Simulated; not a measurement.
**ClF3H2NTa: molecular dynamics**

Aim: follow the molecule's vibrations and see whether its bonds hold. The start is relaxed first. Runs: 150 steps of 1 fs at constant energy (fourth-order Milne integrator), with velocities drawn for 1500 K; 150 steps of 0.5 fs at constant energy, with velocities drawn for 3000 K.

Program: an electronic-structure code. Level of theory: RKS PBE0/def2-SVP. These are calculated values, not measurements.

## 1. The starting structure

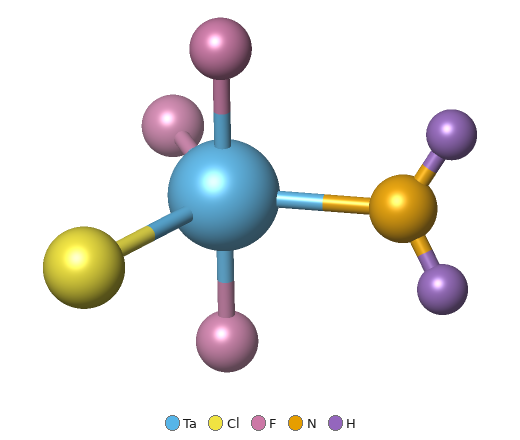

Start, viewed from a chosen angle; tantalum blue, chlorine yellow, fluorine pink, nitrogen amber, hydrogen purple.

Structure file:

```xyz
8

Ta    0.0000    0.0000    0.0000
Cl    2.4700    0.0000    0.0000
F     0.0000    0.0000    1.9300
F     0.0000    0.0000   -1.9300
N    -1.0800    1.8706    0.0000
H    -1.6414    2.1584    0.8518
H    -1.0486    2.5007   -0.8518
F    -0.9650   -1.6714    0.0000
```

## 2. Preparing the start

Input file input.yaml:

```yaml
crystal:
  periodic: [false, false, false]
  atoms:
    - { symbol: Ta, position_ang: [0.0, 0.0, 0.0] }
    - { symbol: Cl, position_ang: [2.47, 0.0, 0.0] }
    - { symbol: F, position_ang: [0.0, 0.0, 1.93] }
    - { symbol: F, position_ang: [0.0, 0.0, -1.93] }
    - { symbol: "N", position_ang: [-1.08, 1.8706, 0.0] }
    - { symbol: H, position_ang: [-1.6414, 2.1584, 0.8518] }
    - { symbol: H, position_ang: [-1.0486, 2.5007, -0.8518] }
    - { symbol: F, position_ang: [-0.965, -1.6714, 0.0] }
basis:
  gaussian: { orbitals: def2-SVP }
hamiltonian:
  xc: pbe0
relax:
  f_tol: 0.02
  max_steps: 40
```

Run with:

```bash
> dft run input.yaml --threads 2 --pin off --max-ram 3072MiB --backend cpu --events-out ev --progress --plain --runs-dir out
```

The log of the run, cut to the lines that bear on the results:

```text
Warning: RAYON_NUM_THREADS=2 ignored (pool sized by the plan → 2); use --threads N
[...]
Functional definition: PBE0
[...]
1206 factors; integrals over basis functions are off by at most 3.0e-4 eV
[...]
mean field -23729.56768302 eV, -872.0455278724 hartree, gradient 8.8e-5 eV, S^2 0.000000; 0 other end points of the search recorded, 0 dependent functions left out
[...]
reference -23729.56773161 eV, -872.0455296581 hartree; 33, 33 occupied and 83, 83 virtual orbitals, 1206 factors
relax step   1: F+E_penalty+E_count = -23729.56768302 eV  Δ(F+E_penalty+E_count) = +0.000e0 eV  max|allowed force component| = 2.496e0 eV/Å  Δτ_max = 0.0000 Å  (31 SCF iters, accepted)
[...]
relax step   6: F+E_penalty+E_count = -23730.62519445 eV  Δ(F+E_penalty+E_count) = -4.646e-3 eV  max|allowed force component| = 1.173e-1 eV/Å  Δτ_max = 0.0670 Å  (32 SCF iters, accepted)
[...]
relax step   7: F+E_penalty+E_count = -23730.62648242 eV  Δ(F+E_penalty+E_count) = -1.288e-3 eV  max|allowed force component| = 1.747e-2 eV/Å  Δτ_max = 0.0201 Å  (32 SCF iters, accepted)
1206 factors; integrals over basis functions are off by at most 3.5e-4 eV
[...]
mean field -23730.62648242 eV, -872.0844380327 hartree, gradient 2.0e-5 eV, S^2 0.000000; 1 other end points of the search recorded, 0 dependent functions left out
[...]
reference -23730.62653112 eV, -872.0844398224 hartree; 33, 33 occupied and 83, 83 virtual orbitals, 1206 factors
Total energy: -23730.62653112 eV, -872.0844398224 hartree
Atom 0 at     0.009626     0.013477    -0.002553 Å, force     0.015892     0.017474     0.000138 eV/Å
Atom 1 at     2.313379     0.119841     0.070901 Å, force    -0.004166     0.001987    -0.000085 eV/Å
Atom 2 at    -0.196639     0.076124     1.870031 Å, force    -0.005156    -0.003691    -0.003618 eV/Å
Atom 3 at    -0.080581     0.149697    -1.880373 Å, force    -0.004819    -0.003174     0.002070 eV/Å
Atom 4 at    -0.934840     1.716154     0.001547 Å, force     0.016782    -0.017235     0.000656 eV/Å
Atom 5 at    -1.250550     2.178697     0.849856 Å, force    -0.006099     0.006451     0.001325 eV/Å
Atom 6 at    -1.198754     2.211833    -0.845747 Å, force    -0.005321     0.006203    -0.001292 eV/Å
Atom 7 at    -0.926640    -1.607523    -0.063663 Å, force    -0.007113    -0.008015     0.000806 eV/Å
Dipole moment:    -0.239129     0.511732     0.002736 e Å
```

It took 32 s on 2 threads of Arm Neoverse V2, shared host; peak memory 0.29 GiB.

Relaxation path:

```csv
step,energy from step 1 (eV),largest force component (eV/Å)
1,0.0000,2.4961
2,-0.9121,0.9874
3,-1.0092,0.9395
4,-1.0392,0.5971
5,-1.0529,0.2538
6,-1.0575,0.1173
7,-1.0588,0.0175
```

Step 1 is the start.

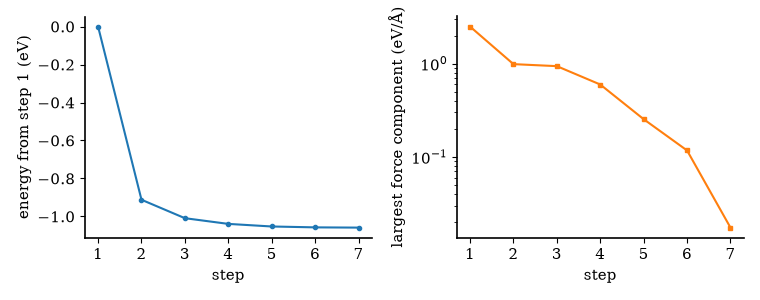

Energy and largest force along the relaxation.

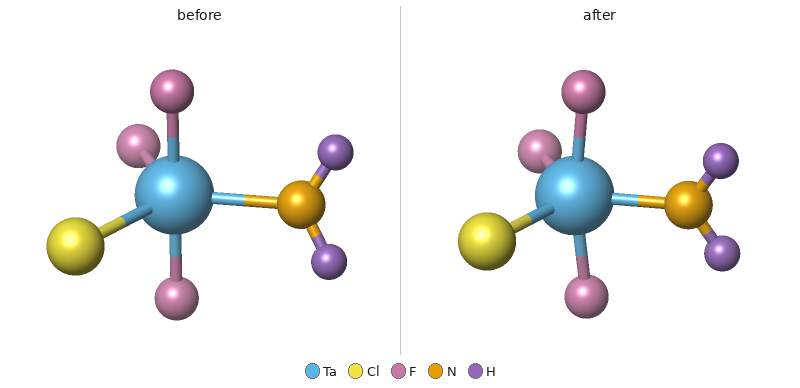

Before and after, at one scale.

After: Bond lengths: Ta1–Cl2 2.307 Å, Ta1–F3 1.885 Å, Ta1–F4 1.885 Å, Ta1–N5 1.947 Å, N5–H6 1.016 Å, N5–H7 1.016 Å, Ta1–F8 1.873 Å. Angles: Cl2–Ta1–F3 94.4°, Cl2–Ta1–F4 94.4°, Cl2–Ta1–N5 116.4°, Cl2–Ta1–F8 122.7°, F3–Ta1–F4 169.1°, F3–Ta1–N5 85.2°, F3–Ta1–F8 90.4°, F4–Ta1–N5 85.2°, F4–Ta1–F8 90.4°, N5–Ta1–F8 121.0°, Ta1–N5–H6 123.4°, Ta1–N5–H7 123.4°, H6–N5–H7 113.1°.

## 3. Run 1

150 steps of 1 fs at constant energy (fourth-order milne integrator), with velocities drawn for 1500 K, from the relaxed start.

Input file input.yaml:

```yaml
crystal:
  periodic: [false, false, false]
  atoms:
    - { symbol: Ta, position_ang: [0.009626, 0.013477, -0.002553] }
    - { symbol: Cl, position_ang: [2.313379, 0.119841, 0.070901] }
    - { symbol: F, position_ang: [-0.196639, 0.076124, 1.870031] }
    - { symbol: F, position_ang: [-0.080581, 0.149697, -1.880373] }
    - { symbol: "N", position_ang: [-0.93484, 1.716154, 0.001547] }
    - { symbol: H, position_ang: [-1.25055, 2.178697, 0.849856] }
    - { symbol: H, position_ang: [-1.198754, 2.211833, -0.845747] }
    - { symbol: F, position_ang: [-0.92664, -1.607523, -0.063663] }
basis:
  gaussian: { orbitals: def2-SVP }
hamiltonian:
  xc: pbe0
md:
  timestep: 1.0
  n_steps: 150
  ensemble: nve_milne
  temperature: 1500.0
  initial_velocities: maxwell_boltzmann
  seed: 325705
```

Run with:

```bash
> dft run input.yaml --threads 2 --pin off --max-ram 3072MiB --backend cpu --events-out ev --progress --plain --runs-dir out
```

The log of the run, cut to the lines that bear on the results:

```text
Warning: RAYON_NUM_THREADS=2 ignored (pool sized by the plan → 2); use --threads N
[...]
Functional definition: PBE0
[...]
1202 factors; integrals over basis functions are off by at most 2.7e-4 eV
[...]
mean field -23730.62648355 eV, -872.0844380741 hartree, gradient 5.0e-5 eV, S^2 0.000000; 0 other end points of the search recorded, 0 dependent functions left out
[...]
reference -23730.62653223 eV, -872.0844398631 hartree; 33, 33 occupied and 83, 83 virtual orbitals, 1202 factors
md step     0: t =     0.00 fs  T =  1500.0 K  F+E_penalty+E_count = -23730.62648355 eV  E_kin = 1.163340 eV  conserved = -23729.46314356 eV  (29 SCF iters)
[...]
md step    19: t =    19.00 fs  T =   602.4 K  F+E_penalty+E_count = -23729.92908226 eV  E_kin = 0.467171 eV  conserved = -23729.46191154 eV  (33 SCF iters)
[...]
md step    38: t =    38.00 fs  T =   777.5 K  F+E_penalty+E_count = -23730.06683387 eV  E_kin = 0.602985 eV  conserved = -23729.46384906 eV  (34 SCF iters)
[...]
md step    57: t =    57.00 fs  T =   831.2 K  F+E_penalty+E_count = -23730.10539016 eV  E_kin = 0.644614 eV  conserved = -23729.46077641 eV  (34 SCF iters)
[...]
md step    74: t =    74.00 fs  T =   557.6 K  F+E_penalty+E_count = -23729.88887089 eV  E_kin = 0.432465 eV  conserved = -23729.45640625 eV  (31 SCF iters)
md step    75: t =    75.00 fs  T =   477.6 K  F+E_penalty+E_count = -23729.84292153 eV  E_kin = 0.370423 eV  conserved = -23729.47249813 eV  (33 SCF iters)
```

## 4. The log goes on: dynamics from the start

Output, continued, cut to the lines that bear on the results:

```text
md step    76: t =    76.00 fs  T =   545.2 K  F+E_penalty+E_count = -23729.88707273 eV  E_kin = 0.422844 eV  conserved = -23729.46422827 eV  (33 SCF iters)
[...]
md step    94: t =    94.00 fs  T =   622.9 K  F+E_penalty+E_count = -23729.95374857 eV  E_kin = 0.483101 eV  conserved = -23729.47064736 eV  (34 SCF iters)
[...]
md step   112: t =   112.00 fs  T =   953.4 K  F+E_penalty+E_count = -23730.19574354 eV  E_kin = 0.739398 eV  conserved = -23729.45634560 eV  (31 SCF iters)
[...]
md step   130: t =   130.00 fs  T =   759.3 K  F+E_penalty+E_count = -23730.03836272 eV  E_kin = 0.588845 eV  conserved = -23729.44951740 eV  (33 SCF iters)
[...]
md step   148: t =   148.00 fs  T =   407.4 K  F+E_penalty+E_count = -23729.78118638 eV  E_kin = 0.315960 eV  conserved = -23729.46522669 eV  (34 SCF iters)
[...]
md step   150: t =   150.00 fs  T =   444.4 K  F+E_penalty+E_count = -23729.80275366 eV  E_kin = 0.344658 eV  conserved = -23729.45809608 eV  (31 SCF iters)
Total energy: -23729.80280306 eV, -872.0541683744 hartree
Atom 0 at    -0.020439    -0.000805     0.045474 Å, force    -0.911535     1.049999    -1.534456 eV/Å
Atom 1 at     2.299927     0.298478    -0.041608 Å, force    -0.139937    -0.073126     0.517873 eV/Å
Atom 2 at     0.095491    -0.162692     1.937283 Å, force    -0.259667    -0.291927    -0.605598 eV/Å
Atom 3 at     0.279472    -0.082632    -1.840115 Å, force    -0.214217    -0.053273     0.511518 eV/Å
Atom 4 at    -0.955815     1.732509    -0.149033 Å, force     1.078575    -1.289381     0.409618 eV/Å
Atom 5 at    -1.539529     2.392523     0.319627 Å, force    -1.199910    -0.169040     1.002729 eV/Å
Atom 6 at    -0.284221     2.375846    -0.516146 Å, force     1.056326     0.521852    -1.168296 eV/Å
Atom 7 at    -1.285101    -1.365782    -0.297004 Å, force     0.590366     0.304897     0.866612 eV/Å
Dipole moment:    -0.278917     0.599187     0.226795 e Å
```

It took 9.6 min on 2 threads of Arm Neoverse V2, shared host; peak memory 0.28 GiB.

## 5. The trajectory

The trajectory, every 6 steps (energies from step 0):

```csv
time (fs),T (K),potential energy change (meV/atom),total energy change (meV/atom)
0.0,1500,0.0,0.00
6.0,1131,35.8,-0.04
12.0,620,85.5,0.24
18.0,461,99.6,-1.10
24.0,630,85.7,1.40
30.0,628,84.6,0.14
36.0,622,85.0,-0.15
42.0,743,73.3,-0.04
48.0,754,72.7,0.37
54.0,777,69.8,-0.22
60.0,583,88.7,-0.25
66.0,762,69.8,-1.81
72.0,582,89.0,0.04
78.0,515,95.6,0.07
84.0,344,111.8,-0.27
90.0,602,87.6,0.54
96.0,930,56.3,0.99
102.0,928,55.8,0.33
108.0,635,84.1,0.21
114.0,793,67.7,-0.80
120.0,878,60.2,-0.10
126.0,722,76.0,0.59
132.0,636,82.4,-1.35
138.0,489,97.2,-0.78
144.0,704,77.4,0.23
150.0,444,103.0,0.63
```

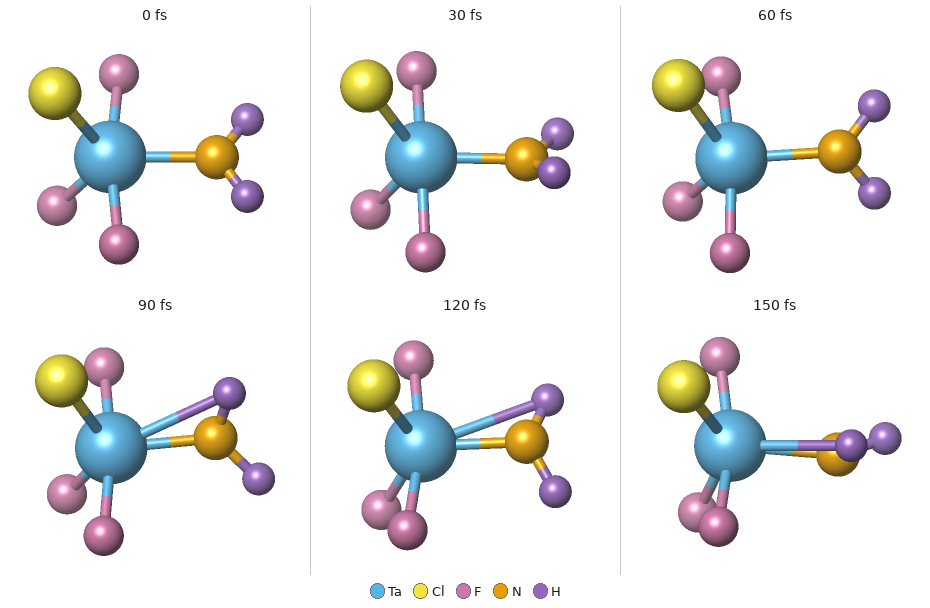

Six frames of the run, seen from a chosen angle. Sticks join atoms within a bonding distance in each frame.

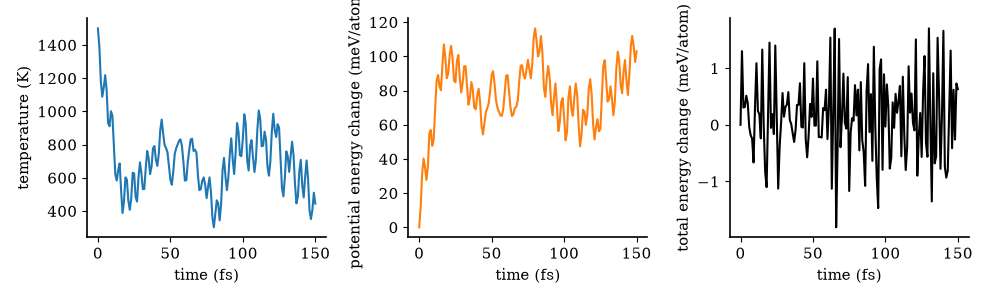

Traces against time; each panel has its own scale.

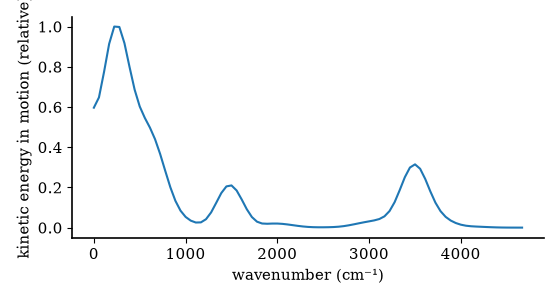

Power spectrum of the mass-weighted velocities; a run of 150 fs resolves no finer than about 440 cm⁻¹.

Maxima of the velocity power spectrum (cm⁻¹, relative height; resolution about 440 cm⁻¹): 220 (100), 1500 (21), 3500 (31).

## 6. Snapshots as a file

Positions (Å) and forces (eV/Å):

```xyz
8
time_fs=19.0 T=602 dE=0.6974
Ta    0.016    0.024   -0.010   -0.991    0.422   -0.590
Cl    2.305    0.138    0.183    0.022    0.034   -0.540
F    -0.034   -0.005    1.902   -0.534   -0.139   -0.815
F    -0.263    0.019   -1.910    1.005    0.216    0.712
N    -0.984    1.745   -0.089    0.083   -0.943    1.679
H    -1.355    2.179    0.760   -0.226   -0.490    0.177
H    -0.454    2.493   -0.468    0.644    0.998   -1.387
F    -0.948   -1.568   -0.149   -0.004   -0.099    0.765
8
time_fs=38.0 T=777 dE=0.5596
Ta    0.008    0.041   -0.027    0.812   -1.465    0.196
Cl    2.304    0.160    0.244    0.209    0.086   -0.801
F     0.029   -0.109    1.833   -0.873   -0.053    0.675
F    -0.284   -0.070   -1.866    0.632    0.414   -1.042
N    -0.844    1.740   -0.019   -1.132    0.870    1.389
H    -1.525    2.103    0.647    0.343   -0.278    0.815
H    -1.057    2.307   -0.797    0.113    0.582   -1.911
F    -0.979   -1.554   -0.107   -0.104   -0.156    0.679
8
time_fs=56.0 T=823 dE=0.5235
Ta    0.009    0.041   -0.040   -0.165   -0.071    0.659
Cl    2.313    0.186    0.233   -0.358    0.000   -0.551
F    -0.041   -0.210    1.837   -0.140    0.435   -0.196
F    -0.195   -0.090   -1.935    0.205    0.201    0.787
N    -0.840    1.850    0.038    1.715   -2.316   -0.193
H    -1.082    2.330    0.866   -0.006    0.760    1.524
H    -1.637    1.866   -0.535   -1.529    0.396   -1.594
F    -1.018   -1.553    0.034    0.278    0.596   -0.436
8
time_fs=75.0 T=478 dE=0.7836
Ta    0.008    0.037   -0.041   -0.423   -0.331    1.274
Cl    2.300    0.217    0.171   -0.020    0.070   -0.200
F    -0.137   -0.243    1.838    0.643    0.568    0.189
F    -0.064   -0.081   -1.922   -0.004   -0.262   -0.047
N    -0.877    1.742    0.093    2.326   -2.791    0.282
H    -0.201    2.286    0.565    0.655    1.568    1.018
H    -1.625    2.214   -0.259   -2.744    1.808   -1.313
F    -1.036   -1.488    0.106   -0.434   -0.629   -1.203
8
time_fs=94.0 T=623 dE=0.6727
Ta    0.001    0.025   -0.019   -0.594   -0.057    0.923
Cl    2.283    0.251    0.088    0.111   -0.044    0.084
F    -0.131   -0.189    1.863    0.510   -0.039   -0.014
F     0.068   -0.110   -1.904   -0.202   -0.048    0.009
N    -0.833    1.786    0.133    2.737   -3.812    0.582
H    -0.236    2.440    0.543    0.627    1.973    0.881
H    -1.609    2.012   -0.353   -3.317    1.747   -1.984
F    -1.107   -1.496   -0.015    0.128    0.279   -0.480
8
time_fs=112.0 T=953 dE=0.4307
Ta   -0.013    0.012    0.017   -0.056    0.795   -0.996
Cl    2.278    0.279    0.016    0.066   -0.173    0.300
F    -0.041   -0.141    1.893    0.024   -0.212   -0.096
F     0.162   -0.147   -1.885   -0.344    0.331    0.707
N    -0.773    1.852    0.052    1.484   -2.813   -0.151
H    -0.873    2.416    0.860   -0.158    0.768    1.053
H    -1.483    1.975   -0.615   -1.316    0.794   -1.319
F    -1.165   -1.479   -0.211    0.300    0.510    0.502
8
time_fs=131.0 T=729 dE=0.5988
Ta   -0.026    0.008    0.039    1.551   -0.721   -0.546
Cl    2.282    0.293   -0.032    0.169   -0.100    0.385
F     0.058   -0.130    1.921   -0.388   -0.261    0.023
F     0.214   -0.138   -1.796    0.197    0.242   -1.155
N    -0.788    1.725   -0.080   -0.593    0.230    0.596
H    -1.353    2.013    0.686   -0.635    0.230    1.403
H    -0.864    2.475   -0.713    0.248    0.865   -1.646
F    -1.198   -1.399   -0.337   -0.550   -0.485    0.940
8
time_fs=150.0 T=444 dE=0.8237
Ta   -0.020   -0.001    0.045   -0.911    1.050   -1.534
Cl    2.300    0.298   -0.042   -0.140   -0.073    0.518
F     0.096   -0.163    1.937   -0.260   -0.292   -0.606
F     0.280   -0.083   -1.840   -0.214   -0.053    0.511
N    -0.956    1.732   -0.149    1.079   -1.289    0.410
H    -1.540    2.393    0.320   -1.200   -0.169    1.003
H    -0.284    2.376   -0.516    1.056    0.522   -1.168
F    -1.285   -1.366   -0.297    0.590    0.305    0.867
```

On run 1: The temperature starts at 1500 K and averages 670 K in the second half, where it ranges from 302 to 1005 K. About half is expected from a start at a minimum: kinetic energy passes into potential energy until both shares match. The total energy strays from its start by at most 1.81 meV/atom, 2.7 % of the mean kinetic energy, fair for a step of 1 fs. The bonds all hold.

## 7. Run 2

150 steps of 0.5 fs at constant energy, with velocities drawn for 3000 K, starting from the last frame of an earlier run, with new velocities.

Input file input.yaml:

```yaml
crystal:
  periodic: [false, false, false]
  atoms:
    - { symbol: Ta, position_ang: [-0.020439, -0.000805, 0.045474] }
    - { symbol: Cl, position_ang: [2.299927, 0.298478, -0.041608] }
    - { symbol: F, position_ang: [0.095491, -0.162692, 1.937283] }
    - { symbol: F, position_ang: [0.279472, -0.082632, -1.840115] }
    - { symbol: "N", position_ang: [-0.955815, 1.732509, -0.149033] }
    - { symbol: H, position_ang: [-1.539529, 2.392523, 0.319627] }
    - { symbol: H, position_ang: [-0.284221, 2.375846, -0.516146] }
    - { symbol: F, position_ang: [-1.285101, -1.365782, -0.297004] }
basis:
  gaussian: { orbitals: def2-SVP }
hamiltonian:
  xc: pbe0
md:
  timestep: 0.5
  n_steps: 150
  ensemble: nve
  temperature: 3000.0
  initial_velocities: maxwell_boltzmann
  seed: 869728
```

Run with:

```bash
> dft run input.yaml --threads 2 --pin off --max-ram 3072MiB --backend cpu --events-out ev --progress --plain --runs-dir out
```

The log of the run, cut to the lines that bear on the results:

```text
Warning: RAYON_NUM_THREADS=2 ignored (pool sized by the plan → 2); use --threads N
[...]
Functional definition: PBE0
[...]
1206 factors; integrals over basis functions are off by at most 3.2e-4 eV
[...]
mean field -23729.80273770 eV, -872.0541659724 hartree, gradient 6.2e-5 eV, S^2 0.000000; 0 other end points of the search recorded, 0 dependent functions left out
[...]
reference -23729.80278684 eV, -872.0541677784 hartree; 33, 33 occupied and 83, 83 virtual orbitals, 1206 factors
md step     0: t =     0.00 fs  T =  3000.0 K  F+E_penalty+E_count = -23729.80273770 eV  E_kin = 2.326680 eV  conserved = -23727.47605772 eV  (30 SCF iters)
[...]
md step    19: t =     9.50 fs  T =  1892.0 K  F+E_penalty+E_count = -23728.94326317 eV  E_kin = 1.467383 eV  conserved = -23727.47588056 eV  (35 SCF iters)
[...]
md step    38: t =    19.00 fs  T =  1852.4 K  F+E_penalty+E_count = -23728.91294440 eV  E_kin = 1.436625 eV  conserved = -23727.47631958 eV  (35 SCF iters)
[...]
md step    57: t =    28.50 fs  T =  1393.3 K  F+E_penalty+E_count = -23728.55654617 eV  E_kin = 1.080590 eV  conserved = -23727.47595608 eV  (34 SCF iters)
[...]
md step    74: t =    37.00 fs  T =   981.9 K  F+E_penalty+E_count = -23728.23421792 eV  E_kin = 0.761556 eV  conserved = -23727.47266226 eV  (31 SCF iters)
md step    75: t =    37.50 fs  T =  1071.4 K  F+E_penalty+E_count = -23728.30447439 eV  E_kin = 0.830954 eV  conserved = -23727.47352014 eV  (34 SCF iters)
```

## 8. The output, continued: dynamics from the last frame of an earlier run

The log, continued, cut to the lines that bear on the results:

```text
md step    76: t =    38.00 fs  T =  1196.8 K  F+E_penalty+E_count = -23728.40330286 eV  E_kin = 0.928175 eV  conserved = -23727.47512806 eV  (34 SCF iters)
[...]
md step    94: t =    47.00 fs  T =  2059.6 K  F+E_penalty+E_count = -23729.07142434 eV  E_kin = 1.597368 eV  conserved = -23727.47405622 eV  (35 SCF iters)
[...]
md step   112: t =    56.00 fs  T =  1796.1 K  F+E_penalty+E_count = -23728.86644442 eV  E_kin = 1.393005 eV  conserved = -23727.47343934 eV  (33 SCF iters)
[...]
md step   130: t =    65.00 fs  T =  1990.8 K  F+E_penalty+E_count = -23729.01887427 eV  E_kin = 1.544004 eV  conserved = -23727.47487030 eV  (35 SCF iters)
[...]
md step   148: t =    74.00 fs  T =  2388.6 K  F+E_penalty+E_count = -23729.32826189 eV  E_kin = 1.852510 eV  conserved = -23727.47575152 eV  (35 SCF iters)
[...]
md step   150: t =    75.00 fs  T =  2409.7 K  F+E_penalty+E_count = -23729.34324706 eV  E_kin = 1.868836 eV  conserved = -23727.47441137 eV  (31 SCF iters)
Total energy: -23729.34329552 eV, -872.0372817838 hartree
Atom 0 at     0.003242    -0.016573    -0.003998 Å, force     0.520137     0.817131     0.345509 eV/Å
Atom 1 at     2.416660     0.514595     0.011187 Å, force    -1.479037    -0.237498     0.444410 eV/Å
Atom 2 at    -0.203755    -0.353254     1.805684 Å, force     1.221168    -0.349435     1.196875 eV/Å
Atom 3 at     0.373250    -0.451724    -1.804148 Å, force    -0.530581    -0.364464     0.028709 eV/Å
Atom 4 at    -0.897954     1.681307     0.064061 Å, force     2.062068    -0.945417    -0.010209 eV/Å
Atom 5 at    -0.126406     2.174913    -0.354088 Å, force     0.946350     1.366942    -0.172299 eV/Å
Atom 6 at    -1.673599     2.051152    -0.397835 Å, force    -2.250920     0.541129    -0.653865 eV/Å
Atom 7 at    -1.566915    -0.992683     0.043665 Å, force    -0.489184    -0.828388    -1.179129 eV/Å
Dipole moment:    -0.362721     0.452832    -0.275087 e Å
```

Run time: 9.6 min. Hardware: 2 threads of Arm Neoverse V2, shared host; peak memory 0.28 GiB.

(Part 1 of 2 ends here.)
